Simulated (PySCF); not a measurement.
# NMR shielding calculation of C$_{5}$H$_{5}$ (charge −1)

C$_{5}$H$_{5}$, charge −1, computed with GIAO PBE0/pcSseg-1 NMR shielding, non-relativistic, gas phase (PySCF 2.14.0).

The geometry comes from this level: GFN2-xTB. Figures and captions count atoms from 1; the log counts them from 0 in places.

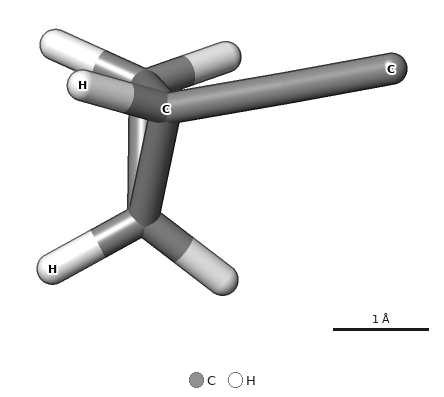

**Figure 1.** The structure (stick view, seen at a tilt).

### The input
```
{"job": {"kind": "nmr", "xc": "PBE0", "basis": "pcSseg-1"}, "charge": -1, "multiplicity": 1}
C      2.865260    -0.686236    -0.173092
C      1.697745    -0.450415     0.140775
C      0.325327    -0.176199     0.538139
C     -0.491125     0.927770    -0.102763
C     -0.852099    -0.510042    -0.355388
H      0.111053    -0.311379     1.610905
H     -0.048223     1.484651    -0.919989
H     -1.171474     1.523916     0.501854
H     -0.650780    -0.912028    -1.341468
H     -1.776802    -0.885384     0.078500
```

The first line tells a small driver script what to run in PySCF; the rest is the geometry in Å.

Run on 1 CPU thread, shared host.

Launch command:
```bash
OMP_NUM_THREADS=1 python <driver script> task.json out
```

### Log
```
coarse grid: 8536 points
cycle   1  E = -193.0092119864  dE =  6.540e-01  |g| = 5.544e-01  |ddm| = 2.964e+00
cycle   2  E = -192.9497935062  dE =  5.942e-02  |g| = 7.038e-01  |ddm| = 6.294e+00
cycle   3  E = -193.1082220965  dE = -1.584e-01  |g| = 1.834e-01  |ddm| = 4.920e+00
cycle   4  E = -193.1164710260  dE = -8.249e-03  |g| = 5.943e-02  |ddm| = 2.910e-01
cycle   5  E = -193.1172601969  dE = -7.892e-04  |g| = 1.772e-02  |ddm| = 6.941e-02
cycle   6  E = -193.1173372897  dE = -7.709e-05  |g| = 3.833e-03  |ddm| = 2.317e-02
cycle   7  E = -193.1173407852  dE = -3.495e-06  |g| = 5.363e-04  |ddm| = 4.277e-03
final grid: 82904 points
cycle   8  E = -193.1501945540  dE = -2.261e-05  |g| = 6.238e-03  |ddm| = 3.245e-02
cycle   9  E = -193.1501894810  dE =  5.073e-06  |g| = 7.768e-03  |ddm| = 2.001e-02
cycle  10  E = -193.1502042615  dE = -1.478e-05  |g| = 1.699e-03  |ddm| = 7.745e-03
cycle  11  E = -193.1502050267  dE = -7.653e-07  |g| = 2.569e-04  |ddm| = 4.026e-03
cycle  12  E = -193.1502050408  dE = -1.401e-08  |g| = 9.300e-05  |ddm| = 3.333e-04
cycle  13  E = -193.1502050431  dE = -2.331e-09  |g| = 1.385e-05  |ddm| = 2.760e-04
cycle  14  E = -193.1502050431  dE = -4.536e-11  |g| = 3.926e-06  |ddm| = 2.113e-05
```

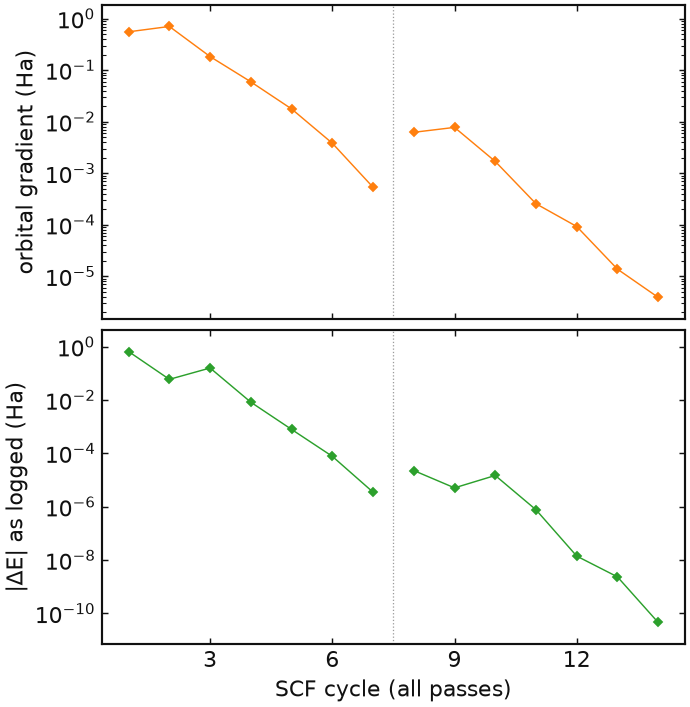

**Figure 2.** Convergence of the self-consistent field: orbital gradient and size of the energy change against the SCF cycle. The dotted line marks the change from a coarse to the final integration grid. The first 7 cycles use a coarse grid, the final grid takes over at cycle 8, and the field converges after 14 cycles in all.

```
converged SCF energy = -193.1502050431

GIAO shielding tensors (ppm)
atom      isotropic    diamagn.    paramagn.     s11        s22        s33       span
  0 C        8.887     292.130    -283.243   -113.320   -108.849    248.829    362.149
  1 C       86.050     249.957    -163.908    -19.678    -14.408    292.235    311.913
  2 C      178.749     250.987     -72.238    147.336    166.668    222.243     74.908
  3 C      176.015     251.477     -75.462    141.865    173.049    213.130     71.266
  4 C      176.004     251.475     -75.471    141.861    173.048    213.102     71.242
  5 H       30.041      30.032       0.009     22.142     28.823     39.156     17.013
  6 H       31.887      31.610       0.277     26.666     29.498     39.498     12.832
  7 H       31.850      31.698       0.151     26.060     28.215     41.273     15.213
  8 H       31.882      31.604       0.279     26.663     29.494     39.490     12.827
  9 H       31.849      31.693       0.156     26.058     28.215     41.273     15.215
```

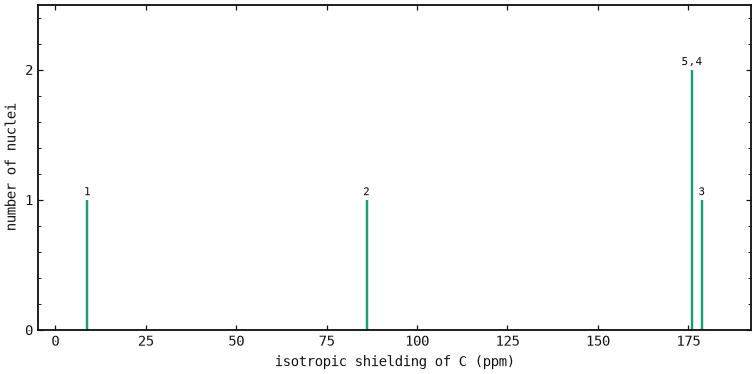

**Figure 3.** Isotropic shieldings of the carbon nuclei in this fixed geometry, labelled by atom number; shielding grows to the right, so chemical shift grows to the left. The least shielded is C1 (8.9 ppm), the most shielded C3 (178.7 ppm).

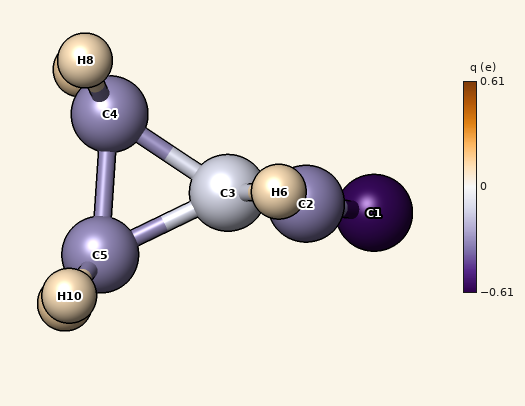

**Figure 4.** IAO charges, as the colour of each atom (ball-and-stick view, seen at a tilt; atoms are numbered from 1 in the order of the input). By element: C −0.58 to −0.11 and H +0.11 to +0.14 e.

### Summary

```tsv
quantity	value
outcome	converged
total energy	−193.150205 hartree
HOMO	−0.47 eV
LUMO	5.12 eV
isotropic shielding, C	8.9 to 178.7 ppm
isotropic shielding, H	30.0 to 31.9 ppm
wall time	6.2 s
peak memory	0.5 GiB
```

Hardware: one thread of Arm Neoverse V1. The machine was shared with other jobs.
